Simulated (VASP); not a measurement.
LaMg₂Au (amorphous cell)

```xyz
8
Lattice="6.0063 1.2590 0.4771 0.7515 5.8007 -0.0141 1.0820 0.4015 5.9255" Properties=species:S:1:pos:R:3 pbc="T T T"
Au    2.2230    1.1355    5.0694
Au    6.4432    2.8595    2.0265
La    5.1493    4.6327    4.1503
La    2.8719    4.7206    1.4584
Mg    5.8825    5.7963    1.2347
Mg    6.9292    7.1505    4.2646
Mg    3.4916    1.7313    2.8693
Mg    4.3277    2.2971    6.0654
```

Not relaxed (largest force 1.0 eV/Å); computed pressure about 6 GPa in this cell.

Level of theory: Kohn-Sham DFT of a periodic cell, PBE, VASP PAW PBE potentials, recommended (VASP 6.6.1).

Question: Predict the valence pseudo-density and electron localisation function between the atoms.

Answer: Mg–Au (2.60 Å): the density is about 0.32 e/Å³ at the midpoint; the ELF is about 0.40 at the midpoint.
Au–Au (2.65 Å): ρ at the midpoint is about 0.43 e/Å³; the ELF is about 0.25 at the midpoint: no shared electron pair shows on this line.
Mg–Mg (2.74 Å): the density is about 0.14 e/Å³ at the midpoint; the ELF peaks at about 0.75 between the atoms.

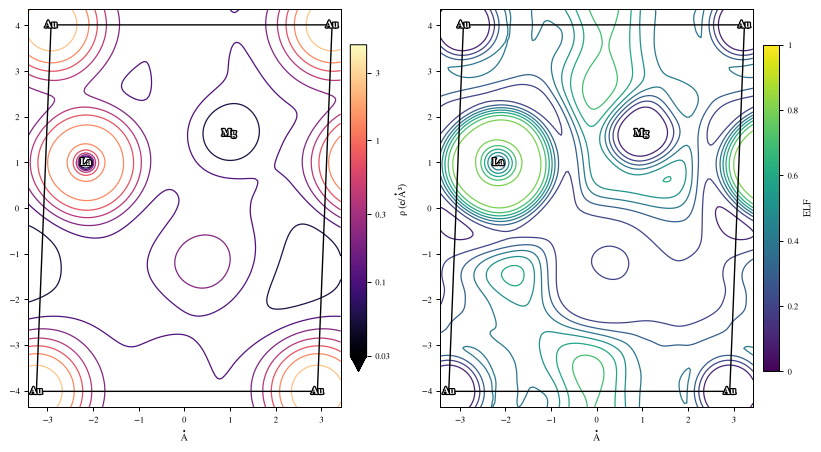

Computed valence pseudo-density and electron localisation function on the (011) plane of the calculation cell, in this order. 

In a PAW calculation such maps are meaningful between the atoms, not at the nuclei.

Timing: the PBE single point behind this (8 atoms in its input) took 4.8 min on one MPI rank of AMD EPYC 9R45 (Zen 5). Command: `mpirun -np 1 vasp_std > vasp.out`. The host was shared with other jobs, which can slow a run.
